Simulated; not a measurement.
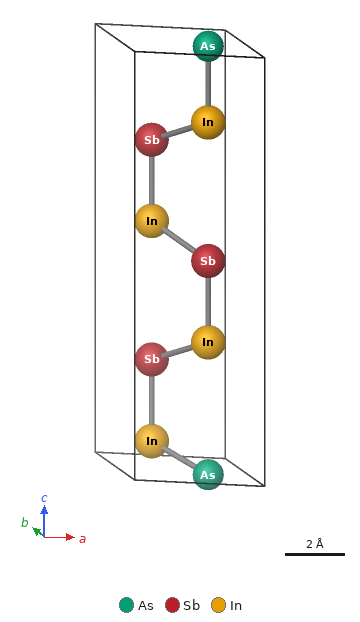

The input geometry (ball-and-stick view of the cell of the calculation, seen slightly off an axis). An atom can appear more than once, as a periodic image. Near neighbours in the periodic cell (some may lie outside the picture): As has 4 In at 2.66 to 2.74 Å; Sb has 4 In at 2.81 to 2.85 Å; In has 1 As at 2.66 Å and 3 Sb at 2.81 Å; In has 4 Sb at 2.81 to 2.84 Å; In has 3 As at 2.74 Å and 1 Sb at 2.85 Å.

# Run report: In₄Sb₃As, single-point calculation (part 1 of 2)

The run: single-point calculation of In₄Sb₃As (P3m1, 8 atoms in the cell). Method and program: DFT, HSE06, plane waves, PAW, no spin polarisation (unnamed code).

The structure was built on a prototype by a generator; it need not be a known phase. The geometry comes from this level: r2SCAN.

Input file
```yaml
crystal:
  lattice:
    - [4.5498651105, 0.0, 0.0]
    - [-2.2749325553, 3.9402987695, 0.0]
    - [0.0, 0.0, 14.9677980054]
  atoms:
    - { symbol: As, position: [0.6666666667, 0.3333333333, 0.0006509285] }
    - { symbol: Sb, position: [0.6666666667, 0.3333333333, 0.4993691007] }
    - { symbol: Sb, position: [0.3333333333, 0.6666666667, 0.7557080608] }
    - { symbol: Sb, position: [0.3333333333, 0.6666666667, 0.2429364446] }
    - { symbol: In, position: [0.6666666667, 0.3333333333, 0.8230105603] }
    - { symbol: In, position: [0.6666666667, 0.3333333333, 0.3096946921] }
    - { symbol: In, position: [0.3333333333, 0.6666666667, 0.5663236061] }
    - { symbol: In, position: [0.3333333333, 0.6666666667, 0.0523066067] }
kpoints:
  mp_grid: { grid: [6, 6, 2] }
  band_path:
    path:
      - [0.0, 0.0, 0.0]
      - [0.5, 0.0, 0.0]
      - [0.3333333333, 0.3333333333, 0.0]
      - [0.0, 0.0, 0.5]
      - [0.5, 0.0, 0.5]
      - [0.3333333333, 0.3333333333, 0.5]
      - [0.0, 0.0, 0.4]
    npoints: 1
hamiltonian:
  xc: hse06
scf:
  occupations: { method: fermi_dirac, width: 0.02 }
  n_extra_bands: 6
output:
  forces: true
  stress: true
  eigenvalues: true
  write_density: true
  write_potential: true
  elf: true
  volumetric_format: npy
```

Command:
```bash
dft run input.yaml --threads 4 --pin off --max-ram 6451MiB --backend cpu --events-out ev --progress --plain --runs-dir out
```

Log
```
Warning: output.stress: scf.convergence.dr2_threshold = 1e-7 eV (the SCF's general default) is looser than the 8e-10 eV advised for a printed stress (1e-10 eV for each atom of the cell: 8). What an SCF threshold leaves in a stress goes as its square root, and in the free energy as the threshold itself, and one threshold admits the most on a small cell: of the crystals measured, under no hybrid functional and no lock of the moments, on runs that ended without the residual-converged pass, on stresses that held no estimate of that error, the worst erred by over 100 MPa in a component at 1e-7 eV an atom and by under 5 at 1e-10. Set scf.convergence.dr2_threshold to 8e-10 eV or tighter. The threshold is an SCF's pass mark: one that does not reach it within its budget of iterations ends unconverged, or closes short of it on a stop that the run arms, and scf.convergence.dr2_threshold's page says what that costs each kind of run
Warning: output.stress: scf.exx.energy_threshold = 1e-6 eV is looser than the 8e-8 eV advised for a stress under a hybrid functional (1e-8 eV for each atom of the cell: 8). Every SCF of the exchange loop can meet its threshold on dr2 while the loop round them stops early: no threshold on dr2 bounds what that leaves in the stress. Set scf.exx.energy_threshold to 8e-8 eV or tighter. The threshold is the loop's pass mark: a loop that does not reach it within its budget of cycles ends unconverged, and scf.exx.energy_threshold's page has the law
scf.n_extra_bands = 6 over 56 filled bands (N_el = 112.0): the run solves 62 bands
Engine: dft, aarch64-unknown-linux-gnu
Pseudopotentials: kind: paw
Pseudopotential: As, paw, valence charge 15, recommended cutoff 420 eV (normal), As.paw
Pseudopotential: Sb, paw, valence charge 15, recommended cutoff 420 eV (normal), Sb.paw
Pseudopotential: In, paw, valence charge 13, recommended cutoff 420 eV (normal), In.paw
Functional definition: HSE06
  parameter a = 0.25
  parameter omega = 0.11/bohr
  exchange = pbe_x - a*pbe_x_sr(omega) + a*exact_x_sr(omega)
  correlation = pbe_c
Crystal: 8 atoms, lattice volume = 268.340 Å³
Basis set: ecut = 420 eV, 5229 PW (Γ), exchange–correlation on 64×64×216 points (8 copies of the dense FFT grid, shifted against one another)
Bands: 62, of which v1, the nominal top of the filled ones, is band 56 counted from 1 (55 counted from 0)
Symmetry: 6 space group operations
Space group: P3m1 (ITA 156), of the structure as read, at distance tolerance 6.5e-5 Å
k-points: 14 of 72 (time reversal used)
Non-local potential: As, projectors of the file, l = 0: 2, l = 1: 2, l = 2: 3, l = 3: 1
Non-local potential: Sb, projectors of the file, l = 0: 2, l = 1: 2, l = 2: 2, l = 3: 2
Non-local potential: In, projectors of the file, l = 0: 2, l = 1: 2, l = 2: 2, l = 3: 2
PAW form: soft (Blöchl's): semilocal exchange-correlation on the pseudo side does not see the compensation charge
PAW frozen core: As, regenerated for the run's functional, and the local potential with it (the file was generated under x = pbe(κ = 0.804, μ = 0.2195149727645171), c = pbe(β = 0.06672455060314922))
PAW frozen core: Sb, regenerated for the run's functional, and the local potential with it (the file was generated under x = pbe(κ = 0.804, μ = 0.2195149727645171), c = pbe(β = 0.06672455060314922))
PAW frozen core: In, regenerated for the run's functional, and the local potential with it (the file was generated under x = pbe(κ = 0.804, μ = 0.2195149727645171), c = pbe(β = 0.06672455060314922))
PAW one-centre angular grid: As, 590 points (default); XC on 64 Gauss nodes
PAW one-centre angular grid: Sb, 590 points (default); XC on 64 Gauss nodes
PAW one-centre angular grid: In, 590 points (default); XC on 64 Gauss nodes
Initial density: superposition of atomic densities (neutral atoms: chi_scale 0, normalization atom), corrected by the library's trained network
Initial wavefunctions: pseudopotential atomic-orbital guess
Functional: x = pbe(κ = 0.804, μ = 0.2195149727645171), c = pbe(β = 0.06672455060314922), warm-up for x = pbe(κ = 0.804, μ = 0.2195149727645171) + 0.25 (exact − pbe) at short range (hse, ω = 0.20786987370883472 Å⁻¹), c = pbe(β = 0.06672455060314922); HSE06 as pw.x's `hse` composes it (authors' and Libxc's form: `xc: wpbeh`)
SCF iter   1: F=—  HF=-46701.946324 eV  |F-HF|=—  |Δ(HF+E_count)|=         —  Δρ=2.05e-3  dr2=4.41e-2  ethr=1.77e-3  ⟨swp⟩=7.4  Hψ=3596  notcnv=0
preconditioner: auto → Kerker (q_TF=auto, 2.359 Å⁻¹)  [metal: Δε(μ)=0.022 eV  Ē_g=12.349 eV  σ=0.020 eV  W_gap=0.26  n_scr=64 (ndim 8)  ℏωp=19.2 eV  f_vac=0.111  D(μ)=0.90/eV (n_scr^D=2)]
SCF iter   2: F=—  HF=-46701.943610 eV  |F-HF|=—  |Δ(HF+E_count)|=   2.71e-3  Δρ=1.14e-3  dr2=2.08e-2  ethr=3.94e-5  ⟨swp⟩=4.6  Hψ=2160  notcnv=0  defer=39
SCF iter   3: F=—  HF=-46701.941775 eV  |F-HF|=—  |Δ(HF+E_count)|=   1.83e-3  Δρ=4.11e-4  dr2=5.93e-3  ethr=1.86e-5  ⟨swp⟩=5.3  Hψ=2120  notcnv=0  defer=23
SCF iter   4: F=—  HF=-46701.941437 eV  |F-HF|=—  |Δ(HF+E_count)|=   3.38e-4  Δρ=2.68e-4  dr2=2.54e-3  ethr=5.30e-6  ⟨swp⟩=4.7  Hψ=2003  notcnv=0  defer=19
SCF iter   5: F=—  HF=-46701.941296 eV  |F-HF|=—  |Δ(HF+E_count)|=   1.41e-4  Δρ=1.48e-4  dr2=8.23e-4  ethr=2.27e-6  ⟨swp⟩=4.6  Hψ=1793  notcnv=0  defer=17
SCF iter   6: F=—  HF=-46701.941228 eV  |F-HF|=—  |Δ(HF+E_count)|=   6.82e-5  Δρ=9.12e-5  dr2=1.11e-4  ethr=7.34e-7  ⟨swp⟩=4.9  Hψ=1907  notcnv=0  defer=16
SCF iter   7: F=—  HF=-46701.941249 eV  |F-HF|=—  |Δ(HF+E_count)|=   2.14e-5  Δρ=5.41e-5  dr2=3.38e-5  ethr=9.93e-8  ⟨swp⟩=4.1  Hψ=2070  notcnv=0  defer=7
SCF iter   8: F=—  HF=-46701.941253 eV  |F-HF|=—  |Δ(HF+E_count)|=   3.78e-6  Δρ=2.44e-5  dr2=1.26e-5  ethr=3.01e-8  ⟨swp⟩=3.5  Hψ=1857  notcnv=0  defer=2
SCF iter   9: F=—  HF=-46701.941256 eV  |F-HF|=—  |Δ(HF+E_count)|=   2.76e-6  Δρ=1.51e-5  dr2=1.28e-6  ethr=1.12e-8  ⟨swp⟩=4.1  Hψ=1908  notcnv=0  defer=1
SCF iter  10: F=—  HF=-46701.941257 eV  |F-HF|=—  |Δ(HF+E_count)|=   5.89e-7  Δρ=8.58e-6  dr2=5.33e-7  ethr=1.15e-9  ⟨swp⟩=4.1  Hψ=2589  notcnv=0  defer=1
SCF iter  11: F=—  HF=-46701.941257 eV  |F-HF|=—  |Δ(HF+E_count)|=   1.09e-8  Δρ=3.01e-6  dr2=1.45e-7  ethr=4.76e-10  ⟨swp⟩=3.4  Hψ=1922  notcnv=0  defer=1
SCF iter  12: F=—  HF=-46701.941257 eV  |F-HF|=—  |Δ(HF+E_count)|=   4.94e-8  Δρ=1.73e-6  dr2=3.21e-8  ethr=1.30e-10  ⟨swp⟩=4.2  Hψ=1945  notcnv=0  defer=1
SCF iter  13: F=—  HF=-46701.941257 eV  |F-HF|=—  |Δ(HF+E_count)|=   1.00e-8  Δρ=9.00e-7  dr2=6.97e-9  ethr=2.87e-11  ⟨swp⟩=3.9  Hψ=1942  notcnv=0  defer=1
SCF iter  14: F=—  HF=-46701.941257 eV  |F-HF|=—  |Δ(HF+E_count)|=   1.43e-9  Δρ=4.27e-7  dr2=1.45e-9  ethr=6.22e-12  ⟨swp⟩=4.2  Hψ=2242  notcnv=0  defer=1
SCF iter  15: F=-46701.941257 eV  HF=-46701.941257 eV  |F-HF|=2.11e-10  |Δ(HF+E_count)|=  8.08e-10  Δρ=2.24e-7  dr2=4.95e-10  ethr=1.30e-12  ⟨swp⟩=3.9  Hψ=2173  notcnv=0  defer=1
SCF 1 converged in 15 iterations: F = -46701.941257 eV  dr2 = 4.95e-10
  greatest PAW one-centre occupation: 0.999 electrons in one spin orbital (limit 2), on the As atom at site 0 (counted from 0), in its partial waves of l = 2
Initial density: handed on by an earlier stage of this run
Initial wavefunctions: those handed on with the density
Functional: x = pbe(κ = 0.804, μ = 0.2195149727645171) + 0.25 (exact − pbe) at short range (hse, ω = 0.20786987370883472 Å⁻¹), c = pbe(β = 0.06672455060314922); HSE06 as pw.x's `hse` composes it (authors' and Libxc's form: `xc: wpbeh`)
Exchange kernel: α = 0.2500, screened, ω = 0.2079 Å⁻¹, Wigner–Seitz truncation, v(0) = 1046.9132 eV·Å³, q-mesh 6×6×2, nearest image of the exchange supercell L = 27.30 Å, pair-density grid 24×24×72, without the augmentation charges, whose exchange is taken in its separable form by FFT convolution over the k-point mesh (sized by the pseudopotential files, 27×27×108 at the most), smooth part of the exact exchange by density-matrix convolution
Frozen-core exchange: fock
iter 1 solved again at ethr=3.51e-5 eV; its pass at ethr=1.00e-1 eV (dr2=3.93e-2 eV) is discarded
SCF iter   1: F=—  HF=-46732.102711 eV  |F-HF|=—  |Δ(HF+E_count)|=         —  Δρ=5.36e-3  dr2=4.46e-2  ethr=3.51e-5  ⟨swp⟩=5.4  Hψ=5119  notcnv=0
preconditioner: auto → none  [insulator: Δε(μ)=0.320 eV  Ē_g=14.124 eV  σ=0.020 eV  W_gap=0.50  n_scr=64 (ndim 8)  ℏωp=19.2 eV  f_vac=0.105  D(μ)=0.70/eV (n_scr^D=2)]
SCF iter   2: F=—  HF=-46732.088525 eV  |F-HF|=—  |Δ(HF+E_count)|=   1.42e-2  Δρ=1.88e-3  dr2=1.26e-2  ethr=3.51e-5  ⟨swp⟩=4.8  Hψ=2344  notcnv=0
SCF iter   3: F=—  HF=-46732.092940 eV  |F-HF|=—  |Δ(HF+E_count)|=   4.42e-3  Δρ=1.02e-3  dr2=3.91e-2  ethr=7.64e-6  ⟨swp⟩=6.1  Hψ=2400  notcnv=0  defer=1  recentre
SCF iter   4: F=—  HF=-46732.087796 eV  |F-HF|=—  |Δ(HF+E_count)|=   5.14e-3  Δρ=4.84e-4  dr2=4.94e-3  ethr=7.64e-6  ⟨swp⟩=5.9  Hψ=2249  notcnv=0  defer=1
SCF iter   5: F=—  HF=-46732.118700 eV  |F-HF|=—  |Δ(HF+E_count)|=   3.09e-2  Δρ=7.84e-4  dr2=1.15e-3  ethr=1.12e-6  ⟨swp⟩=5.1  Hψ=3407  notcnv=0
iter 6 solved again at ethr=3.51e-8 eV; its pass at ethr=9.37e-7 eV (dr2=3.93e-5 eV) is discarded
SCF iter   6: F=—  HF=-46732.118456 eV  |F-HF|=—  |Δ(HF+E_count)|=   2.44e-4  Δρ=7.96e-5  dr2=1.46e-4  ethr=3.51e-8  ⟨swp⟩=4.1  Hψ=3958  notcnv=0
SCF iter   7: F=—  HF=-46732.119237 eV  |F-HF|=—  |Δ(HF+E_count)|=   7.82e-4  Δρ=1.36e-4  dr2=1.32e-4  ethr=3.40e-8  ⟨swp⟩=5.6  Hψ=2947  notcnv=0
SCF iter   8: F=—  HF=-46732.119216 eV  |F-HF|=—  |Δ(HF+E_count)|=   2.10e-5  Δρ=2.91e-5  dr2=4.10e-5  ethr=3.40e-8  ⟨swp⟩=4.9  Hψ=2165  notcnv=0
SCF iter   9: F=-46732.119210 eV  HF=-46732.119210 eV  |F-HF|=3.85e-7  |Δ(HF+E_count)|=   6.02e-6  Δρ=1.41e-5  dr2=4.50e-6  ethr=3.31e-8  ⟨swp⟩=3.7  Hψ=1753  notcnv=0
SCF 2 stopped early in 9 iterations: F = -46732.119210 eV  dr2 = 4.50e-6
  Residual-converged pass: ⟨swp⟩=5.0  Hψ=2766  notcnv=0  max |occ|·‖R‖ = 6.7e-6 eV (tolerance 6.7e-6 eV)  dr2=4.40e-6  dr2_onsite=1.13e-7  max |Δocc| = 4.5e-10
hybrid outer 1: dexx = +3.638e-2 eV, tail = 1.59e-4 eV
Exchange kernel: α = 0.2500, screened, ω = 0.2079 Å⁻¹, Wigner–Seitz truncation, v(0) = 1046.9132 eV·Å³, q-mesh 6×6×2, nearest image of the exchange supercell L = 27.30 Å, pair-density grid 24×24×72, without the augmentation charges, whose exchange is taken in its separable form by FFT convolution over the k-point mesh (sized by the pseudopotential files, 27×27×108 at the most), smooth part of the exact exchange by density-matrix convolution
Frozen-core exchange: fock
SCF iter   1: F=—  HF=-46732.118764 eV  |F-HF|=—  |Δ(HF+E_count)|=         —  Δρ=3.81e-5  dr2=4.49e-6  ethr=7.08e-7  ⟨swp⟩=5.9  Hψ=1936  notcnv=0
preconditioner: auto → none  [insulator: Δε(μ)=0.344 eV  Ē_g=14.114 eV  σ=0.020 eV  W_gap=0.50  n_scr=64 (ndim 8)  ℏωp=19.2 eV  f_vac=0.105  D(μ)=0.71/eV (n_scr^D=2)]
SCF iter   2: F=—  HF=-46732.118766 eV  |F-HF|=—  |Δ(HF+E_count)|=   2.31e-6  Δρ=1.99e-5  dr2=1.01e-6  ethr=3.76e-9  ⟨swp⟩=4.6  Hψ=2742  notcnv=0
SCF iter   3: F=—  HF=-46732.118766 eV  |F-HF|=—  |Δ(HF+E_count)|=   1.84e-7  Δρ=8.52e-6  dr2=3.73e-7  ethr=6.59e-10  ⟨swp⟩=3.1  Hψ=1848  notcnv=0  defer=1
SCF iter   4: F=—  HF=-46732.118768 eV  |F-HF|=—  |Δ(HF+E_count)|=   1.86e-6  Δρ=5.58e-6  dr2=1.41e-7  ethr=9.24e-11  ⟨swp⟩=5.6  Hψ=3172  notcnv=0
SCF iter   5: F=—  HF=-46732.118768 eV  |F-HF|=—  |Δ(HF+E_count)|=   3.34e-8  Δρ=1.48e-6  dr2=2.65e-8  ethr=9.24e-11  ⟨swp⟩=4.0  Hψ=2056  notcnv=0
SCF iter   6: F=—  HF=-46732.118768 eV  |F-HF|=—  |Δ(HF+E_count)|=   2.89e-8  Δρ=8.12e-7  dr2=3.49e-9  ethr=2.03e-11  ⟨swp⟩=6.2  Hψ=2268  notcnv=0  defer=10
SCF iter   7: F=—  HF=-46732.118768 eV  |F-HF|=—  |Δ(HF+E_count)|=  7.71e-10  Δρ=3.68e-7  dr2=6.11e-10  ethr=2.70e-12  ⟨swp⟩=3.7  Hψ=2077  notcnv=0
SCF iter   8: F=-46732.118768 eV  HF=-46732.118768 eV  |F-HF|=6.11e-10  |Δ(HF+E_count)|=   2.42e-9  Δρ=2.53e-7  dr2=7.25e-10  ethr=1.17e-12 (applied; sched 1.00e-12)  ⟨swp⟩=4.6  Hψ=2167  notcnv=0
SCF 3 converged in 8 iterations: F = -46732.118768 eV  dr2 = 7.25e-10
  Residual-converged pass: ⟨swp⟩=4.0  Hψ=2379  notcnv=0  max |occ|·‖R‖ = 2.7e-7 eV (tolerance 2.7e-7 eV)  dr2=7.43e-10  dr2_onsite=1.20e-11  max |Δocc| = 3.1e-13
```

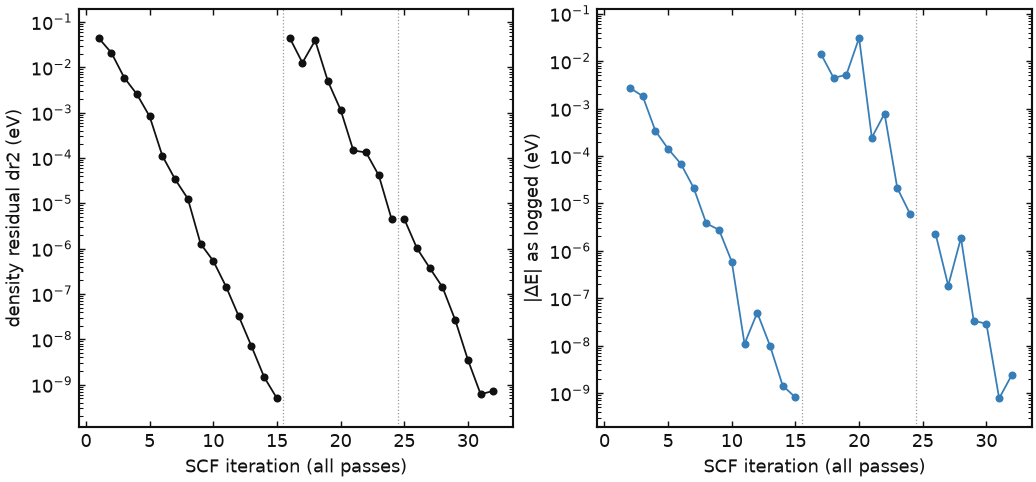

Convergence of the self-consistent field: density residual dr2 and size of the energy change against the SCF iteration. The run starts with a semilocal functional; after that each stretch between dotted lines is one SCF of the hybrid functional between two exact rebuilds of the exchange operator by the outer loop. Early passes are stopped at a loose threshold. The passes take 15, 9 and 8 iterations.

```
hybrid outer 2: dexx = +2.254e-6 eV, tail = 4.34e-8 eV, Δε = 1.83e-3 eV (about 5.08e-5 eV left of the loop's levels), ΔF = 4.39e-3 eV/Å (tail 5.95e-4)
NSCF: frozen V_eff on 7 k-points
hybrid SCF converged: 2 outer / 17 inner (+15 warm-up), last move |dexx| = 2.25e-6 eV, tail = 4.34e-8 eV
Stability not checked: this state was not tested for a lower state beside it, because the functional holds exact exchange (a hybrid, or Hartree-Fock), whose exchange loop this test does not read (fock_operator; see scf.lower_state_search)
Free energy (F): -46732.118768 eV
Frozen-core exchange: fock
Harris-Foulkes:  -46732.118768 eV  (|F-HF|=6.11e-10)
Internal energy: -46732.117967 eV  (E = F + TS)
E sigma→0 (E₀):  -46732.118368 eV
Entropy (-TS):   -0.000801 eV (-0.100 meV/atom)
Fermi energy:    6.880688 eV
--- Per-component energies (eV) ---
  E_band       = -1364.118848
  E_kinetic    = 1694.653660
  E_local      = -13168.379127  (includes V_loc(G=0)·N_el)
  E_nonlocal   = 1885.926040
  E_hartree    = 5851.238481
  E_xc         = -1078.843203
  E_vxc        = -611.010726  (∫ρ·V_xc dr)
  E_exx        = -312.127341  (= α·E_x^exact, valence–valence)
  E_paw        = -32184.560785  (= ΣΔE_a)
  E_vpaw       = -2243.530706  (= ΣTr[D̂ρ^β])
  E_aug_tail   = 0.000108  (compensation charges beyond the density's cutoff)
  E_ewald      = -9421.386403
  E_core_change = 1.360602  (= ΣΔE_core)
  E_smearing   = -0.000801  (= −TS)
  E_closure    = -0.000000  (closes the sum)
  Σ components = -46732.118768   (vs F -46732.118768, Δ=7.28e-12)
--- Forces (eV/Å), atoms counted from 1 ---
  atom   1  As    -0.00000000    -0.00000000    -0.00257873
  atom   2  Sb     0.00000000    -0.00000000     0.00945917
  atom   3  Sb    -0.00000000     0.00000000     0.00768259
  atom   4  Sb    -0.00000000     0.00000000     0.01089646
  atom   5  In     0.00000000    -0.00000000    -0.02104645
  atom   6  In     0.00000000    -0.00000000    -0.00717424
  atom   7  In     0.00000000     0.00000000    -0.01122735
  atom   8  In     0.00000000     0.00000000     0.01393533
  max |Σ_I F_I| component: 5.32e-5 eV/Å
--- Stress (GPa, compression-positive) ---
       -0.133101       0.000000      -0.000000
        0.000000      -0.133101       0.000000
       -0.000000       0.000000      -0.183981
  P = ⅓ Tr σ = -0.1501 GPa (-1.501 kbar)
--- Band table (eV; the first three rows and the last of 14) ---
  k-point 0: bands = ["-32.0733", "-32.0733", "-32.0619", "-32.0589", "-32.0589", "-23.9698", "-23.9646", "-23.9646", "-23.9489", "-23.9456", "-23.9456", "-23.9451", "-23.9451", "-23.9376", "-23.9300", "-23.9300", "-23.9261", "-23.9261", "-23.9104", "-23.9104", "-9.8219", "-9.7664", "-9.7664", "-9.6977", "-9.6977", "-9.6231", "-9.6071", "-9.5942", "-9.5929", "-9.5929", "-9.5835", "-9.5835", "-9.5581", "-9.5581", "-9.5114", "-9.5114", "-9.5062", "-9.5062", "-9.4728", "-9.4728", "-5.5755", "-4.6157", "-4.3087", "-3.5940", "0.7224", "2.7968", "2.9207", "5.4031", "5.4031", "6.0986", "6.0986", "6.3542", "6.3542", "6.5578", "6.6338", "6.8803", "6.8803", "7.7924", "8.3160", "8.5942", "10.4076", "10.4076"]
```

Timing: the HSE06 single point behind this (8 atoms in its input) needed 7.4 min of wall time on 4 threads of Arm Neoverse V2, with a peak memory of 4.8 GiB. The host was shared with other jobs. The unnamed code was a development build.
